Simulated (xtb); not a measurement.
# C3H4Cl2Si (SMILES C#C[Si](C)(Cl)Cl): levels of theory compared

We compute a comparison of 4 runs (GFN-FF, GFN2-xTB, GFN0-xTB, GFN1-xTB) of C3H4Cl2Si. 

The calculation is run with xtb 6.7.1 later snapshot.

## Step 1: The system as given

C3H4Cl2Si: 10 atoms, total charge 0, spin state singlet. SMILES: `C#C[Si](C)(Cl)Cl`. Geometry: optimised at GFN2-xTB.

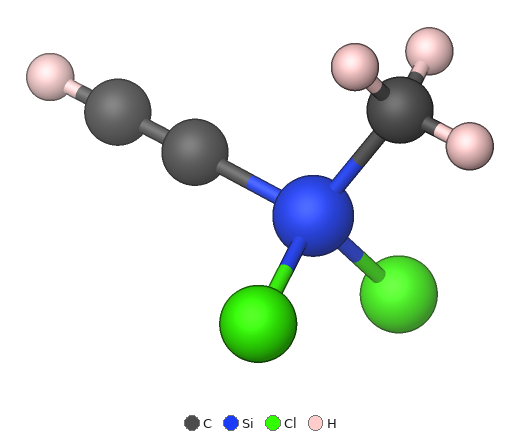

Viewed from a chosen angle; carbon dark grey, silicon blue, chlorine green, hydrogen pink.

## Step 2: Energy and gradient at GFN-FF (run 1)

.CHRG reads:

```
0
```

.UHF reads:

```
0
```

mol.coord reads:

```
$coord
     -1.372715954189     -4.753530477451     -0.941480452550  c
     -0.287786391519     -2.774495896176     -0.690468131416  c
      1.422793696492      0.256360246067     -0.315225214849  si
     -0.764734368114      2.781563471882      0.992181804474  c
      2.775270683887      1.303003957452     -3.746589911944  cl
      4.360278470917     -0.336031099481      2.076204298604  cl
     -2.322019872895     -6.486579409084     -1.157910785603  h
     -1.512971427159      2.236868813720      2.824082309686  h
      0.215806723432      4.572135666748      1.226791302846  h
     -2.357036497984      3.103931851482     -0.261916040873  h
$end
```

On the command line:

```sh
xtb mol.coord --gff --grad > run.log
```

The log of the run:

```text
* xtb version 6.7.1
[...]
         ::                     SUMMARY                     ::
         :::::::::::::::::::::::::::::::::::::::::::::::::::::
         :: total energy              -1.489053812320 Eh    ::
         :: gradient norm              0.072721522545 Eh/a0 ::
         ::.................................................::
         :: bond energy               -1.559052894804 Eh    ::
         :: angle energy               0.009491258627 Eh    ::
         :: torsion energy             0.000000048385 Eh    ::
         :: repulsion energy           0.084601919069 Eh    ::
         :: electrostat energy        -0.018005074041 Eh    ::
         :: dispersion energy         -0.006675783730 Eh    ::
         :: HB energy                 -0.000000000120 Eh    ::
         :: XB energy                  0.000000000000 Eh    ::
         :: bonded atm energy          0.000586714294 Eh    ::
         :: external energy            0.000000000000 Eh    ::
         :: add. restraining           0.000000000000 Eh    ::
         :: total charge              -0.000000000000 e     ::
[...]
molecular dipole:
                 x           y           z       tot (Debye)
 q only:       -1.120       0.027       0.314       2.958
           -------------------------------------------------
          | TOTAL ENERGY               -1.489053812320 Eh   |
          | GRADIENT NORM               0.072721522545 Eh/α |
           -------------------------------------------------
########################################################################
[WARNING] Runtime exception occurred
-1- gfnff_setup: Could not read topology file.
########################################################################
[...]
```

Standard error:

```text
normal termination of xtb
```

Run time: 0.018 s. Hardware: 1 thread of Arm Neoverse N1, shared host.

## Step 3: Energy and forces at GFN2-xTB (run 2)

.CHRG is that of step 2.

.UHF is that of step 2.

input.xyz reads:

```xyz
10

C     -0.72641    -2.51546    -0.49821
C     -0.15229    -1.46820    -0.36538
Si     0.75291     0.13566    -0.16681
C     -0.40468     1.47194     0.52504
Cl     1.46861     0.68952    -1.98261
Cl     2.30736    -0.17782     1.09868
H     -1.22876    -3.43255    -0.61274
H     -0.80063     1.18370     1.49444
H      0.11420     2.41947     0.64919
H     -1.24729     1.64253    -0.13860
```

On the command line:

```sh
xtb --grad --json -- input.xyz > run.log
```

The log of the run:

```text
* xtb version 6.7.1
[...]
          :  # basis functions                  46          :
[...]
          :  # electrons                        34          :
[...]
          :  Hamiltonian                  GFN2-xTB          :
[...]
          :  net charge                          0          :
          :  unpaired electrons                  0          :
[...]
   *** convergence criteria satisfied after 15 iterations ***
[...]
         ::                     SUMMARY                     ::
         :::::::::::::::::::::::::::::::::::::::::::::::::::::
         :: total energy             -19.295418349172 Eh    ::
         :: gradient norm              0.000849171161 Eh/a0 ::
         :: HOMO-LUMO gap              5.281440389844 eV    ::
         ::.................................................::
         :: SCC energy               -19.521461054648 Eh    ::
         :: -> isotropic ES            0.029635866605 Eh    ::
         :: -> anisotropic ES         -0.002525627447 Eh    ::
         :: -> anisotropic XC          0.011349204133 Eh    ::
         :: -> dispersion             -0.008425126531 Eh    ::
         :: repulsion energy           0.226042705476 Eh    ::
         :: add. restraining           0.000000000000 Eh    ::
         :: total charge              -0.000000000000 e     ::
         :::::::::::::::::::::::::::::::::::::::::::::::::::::
[...]
        17        2.0000           -0.4217806             -11.4772 (HOMO)
        18                         -0.2276913              -6.1958 (LUMO)
[...]
          | TOTAL ENERGY              -19.295418349172 Eh   |
          | GRADIENT NORM               0.000849171161 Eh/α |
          | HOMO-LUMO GAP               5.281440389844 eV   |
           -------------------------------------------------
[...]
```

Standard error:

```text
normal termination of xtb
```

Wall time 0.042 s (1 thread of Arm Neoverse N1, shared host).

Run 3 isn't shown in full; the table further down has it.

## Step 4: Energy and forces at GFN1-xTB (run 4)

struc.xyz reads:

```xyz
10

C     -0.72641000    -2.51546000    -0.49821000
C     -0.15229000    -1.46820000    -0.36538000
Si     0.75291000     0.13566000    -0.16681000
C     -0.40468000     1.47194000     0.52504000
Cl     1.46861000     0.68952000    -1.98261000
Cl     2.30736000    -0.17782000     1.09868000
H     -1.22876000    -3.43255000    -0.61274000
H     -0.80063000     1.18370000     1.49444000
H      0.11420000     2.41947000     0.64919000
H     -1.24729000     1.64253000    -0.13860000
```

On the command line:

```sh
xtb struc.xyz --json --gfn 1 --chrg 0 --grad -P 1 | tee xtb.out
```

The log of the run:

```text
* xtb version 6.7.1
[...]
          :  # basis functions                  50          :
[...]
          :  # electrons                        34          :
[...]
          :  Hamiltonian                  GFN1-xTB          :
[...]
          :  net charge                          0          :
          :  unpaired electrons                  0          :
[...]
   *** convergence criteria satisfied after 10 iterations ***
[...]
         ::                     SUMMARY                     ::
         :::::::::::::::::::::::::::::::::::::::::::::::::::::
         :: total energy             -18.935300214620 Eh    ::
         :: gradient norm              0.028322930120 Eh/a0 ::
         :: HOMO-LUMO gap              5.607947611264 eV    ::
         ::.................................................::
         :: SCC energy               -19.164386268448 Eh    ::
         :: -> electrostatic           0.003349446046 Eh    ::
         :: repulsion energy           0.233980456483 Eh    ::
         :: dispersion energy         -0.004894402655 Eh    ::
         :: halogen bond corr.         0.000000000000 Eh    ::
         :: add. restraining           0.000000000000 Eh    ::
         :: total charge               0.000000000000 e     ::
         :::::::::::::::::::::::::::::::::::::::::::::::::::::
[...]
        17        2.0000           -0.4411486             -12.0043 (HOMO)
        18                         -0.2350603              -6.3963 (LUMO)
[...]
          | TOTAL ENERGY              -18.935300214620 Eh   |
          | GRADIENT NORM               0.028322930120 Eh/α |
          | HOMO-LUMO GAP               5.607947611264 eV   |
           -------------------------------------------------
[...]
```

Standard error:

```text
normal termination of xtb
```

Run time: 0.042 s. Hardware: 1 thread of Arm Neoverse N1, shared host.

## Step 5: The series

```tsv
run	level	energy (Eh)	dipole moment (D)	dispersion energy (kJ/mol)	largest force (eV/Å)	wall time
1	GFN-FF	-1.489054	2.96	-17.53	2.726	0.018 s
2	GFN2-xTB	-19.295418	2.13	-22.12	0.033	0.042 s
3	GFN0-xTB	-18.945498	1.50	-9.45	0.454	0.031 s
4	GFN1-xTB	-18.935300	2.12	-12.85	0.920	0.042 s
```

## Step 6: Results

```
                       quantity          value
            run 4: total energy   -18.93530 Eh
           run 4: dipole moment         2.12 D
             run 4: HOMO energy      -12.00 eV
             run 4: LUMO energy       -6.40 eV
           run 4: HOMO–LUMO gap        5.61 eV
       run 4: dispersion energy  -12.85 kJ/mol
run 4: largest force on an atom     0.920 eV/Å
```

**Reading.** The dipole moment runs from 1.50 D (GFN0-xTB) to 2.96 D (GFN-FF). Among the like runs compared (one geometry, species and surroundings), the HOMO–LUMO gap runs from 5.12 eV (GFN0-xTB) to 5.61 eV (GFN1-xTB). All runs together took 0.13 s, the longest 0.042 s.
